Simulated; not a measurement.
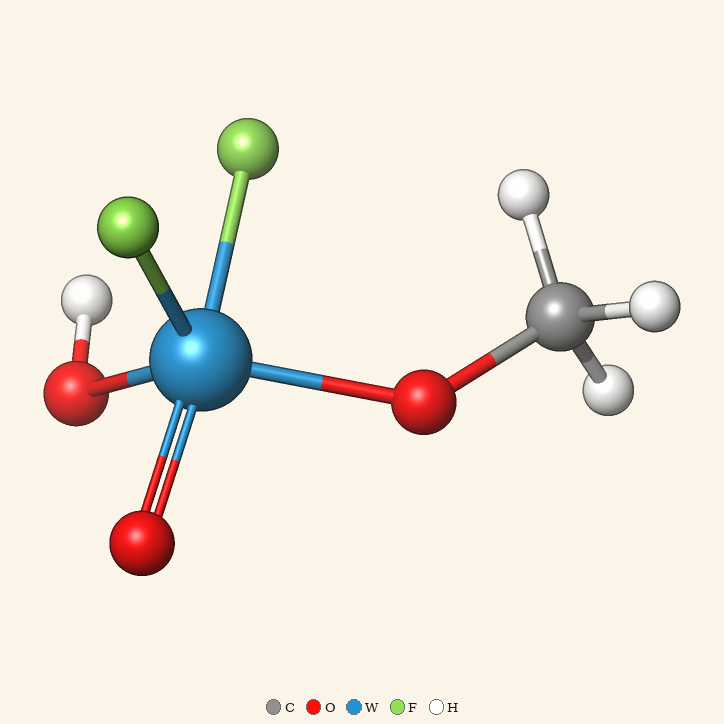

The structure as it stands in the input.

The calculation was set up as follows.

```yaml
crystal:
  periodic: [false, false, false]
  atoms:
    - {symbol: C, position_ang: [0.286685, -1.835211, 0.122058]}
    - {symbol: O, position_ang: [-0.681126, -0.796631, 0.149346]}
    - {symbol: W, position_ang: [-0.574745, 1.039545, 0.194232]}
    - {symbol: O, position_ang: [-2.229180, 1.360562, -0.007033]}
    - {symbol: O, position_ang: [-0.116162, 1.925024, -1.393675]}
    - {symbol: F, position_ang: [-0.388750, 1.829866, 1.854821]}
    - {symbol: F, position_ang: [1.383009, 0.828443, 0.289733]}
    - {symbol: H, position_ang: [1.289511, -1.434288, 0.272288]}
    - {symbol: H, position_ang: [0.219778, -2.337454, -0.844340]}
    - {symbol: H, position_ang: [0.035727, -2.541361, 0.914635]}
    - {symbol: H, position_ang: [0.840655, 1.904505, -1.531463]}
basis:
  gaussian: {orbitals: def2-SVP}
hamiltonian: {xc: {name: revPBE}, dispersion: d3bjatm}
md: {timestep: 0.5 fs, n_steps: 50, ensemble: nvt_langevin, temperature: 300, initial_velocities: maxwell_boltzmann, friction: 0.01, seed: 531}
```

Command:

```sh
dft run in.yaml --threads 4 --pin off --events-out ev --progress --plain --max-ram 11315MiB
```

Output (its end):

```
mean field -14496.71753179 eV, -532.7445430650 hartree, gradient 1.6e-5 eV, S^2 0.000000; 1 other end points of the search recorded, 0 dependent functions left out
the calculation of the forces begins
reference -14496.71761665 eV, -532.7445461837 hartree; 33, 33 occupied and 103, 103 virtual orbitals, 1422 factors
md step    50: t =    25.00 fs  T =   211.1 K  F+E_penalty+E_count = -14497.26246104 eV  E_kin = 0.300108 eV  (38 SCF iters, 7 dispersion substeps)
Total energy: -14497.26254590 eV, -532.7645719645 hartree
Atom 0 at     0.342766    -1.912350     0.087803 Å, force    -0.126566     1.142381    -1.144664 eV/Å
Atom 1 at    -0.711201    -0.877631     0.146190 Å, force     0.849171     0.768853     0.123993 eV/Å
Atom 2 at    -0.600763     1.025914     0.208211 Å, force     1.401118    -0.368961    -0.241623 eV/Å
Atom 3 at    -2.285032     1.349969     0.114435 Å, force    -0.074047     0.217397    -0.315234 eV/Å
Atom 4 at    -0.099577     1.859721    -1.501826 Å, force    -0.239192    -0.506922     1.325490 eV/Å
Atom 5 at    -0.352611     1.821071     1.926455 Å, force    -0.246754    -0.367404    -0.699640 eV/Å
Atom 6 at     1.425062     1.023189     0.258188 Å, force    -0.389777    -0.221044     0.113261 eV/Å
Atom 7 at     1.388464    -1.468792     0.006399 Å, force    -0.878038    -0.226365     0.395322 eV/Å
Atom 8 at     0.136144    -2.452908    -0.871999 Å, force     0.093699    -0.116953     0.493058 eV/Å
Atom 9 at     0.183633    -2.538471     0.973056 Å, force     0.191314    -0.303648     0.191700 eV/Å
Atom 10 at     0.896016     1.862960    -1.407054 Å, force    -0.580928    -0.017334    -0.241662 eV/Å
Dipole moment:     0.352879    -0.636801    -0.153699 e Å
```

The run converged.

Time and hardware: the calculation behind this (11 atoms in its input) needed 1.9 min on 4 threads of Arm Neoverse V1. The host was shared, and the program was a development build.
